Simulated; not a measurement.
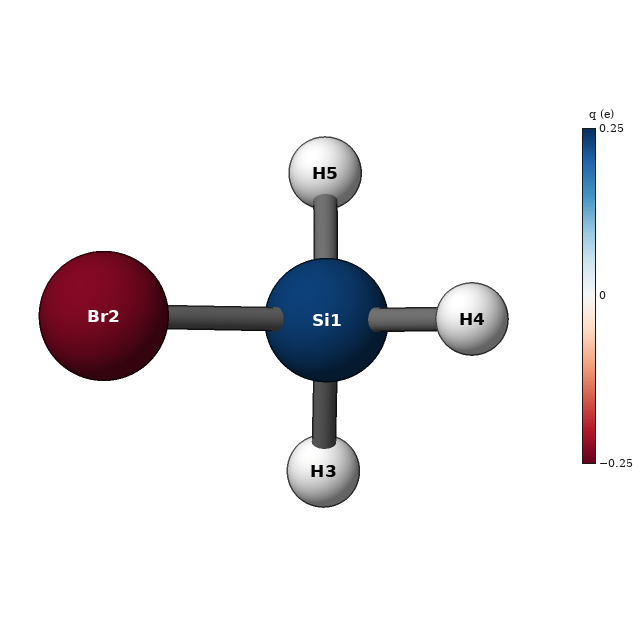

Atoms are coloured by their Mulliken charges. The geometry was computed by an optimisation with PBE0-D4/def2-TZVP. Level of theory: RKS PBE0-D4/def2-TZVP.

Give the Mulliken charges atom by atom.

```csv
atom,value (e)
Si1,0.24
Br2,−0.23
H3,0.00
H4,0.00
H5,0.00
```

Mulliken values depend strongly on the basis set and can even reverse the polarity of a bond.

Time and hardware: the PBE0-D4/def2-TZVP vibrational analysis behind this (5 atoms in its input) took 18 s on 4 threads of Arm Neoverse V2. The host was shared, so the time is rough. The program was a development build.
